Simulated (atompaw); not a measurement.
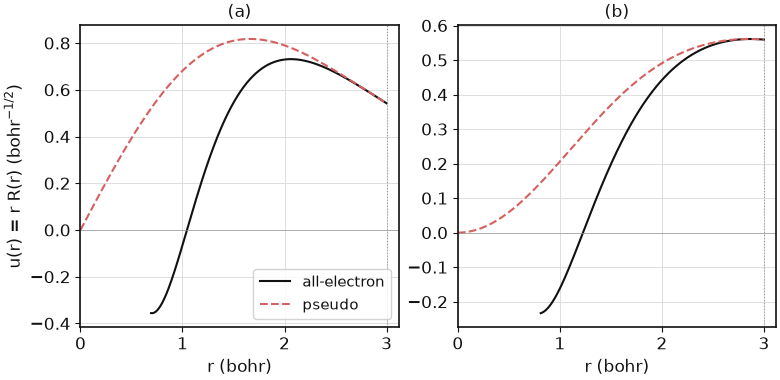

Partial waves u(r) = r R(r), all-electron (solid) and pseudo (dashed). Dotted lines mark the matching radii. The all-electron curves start outside the innermost oscillations, which aren't drawn.

atompaw 4.2.0.5, LDA (PW92), scalar-relativistic. The levels are (a) -10.16 eV, (b) -2.79 eV.

### Identify the atom and the shell in each panel.

Thallium (Tl), core [Xe] 4f14 5d10, valence 6s1.75 6p1.25 (neutral): (a) 6s, (b) 6p.

### Are the pseudo-waves norm-conserving?

No. It is a PAW set: the norm inside the radius is free, and the augmentation charge carries the difference.

The potential isn't sound: its ghost test gives ghost states below the valence levels: s at -76.6 eV, d at -14.9 eV.

Time and hardware: the atompaw run behind this took 9.8 s of wall time on one thread (processor not recorded).
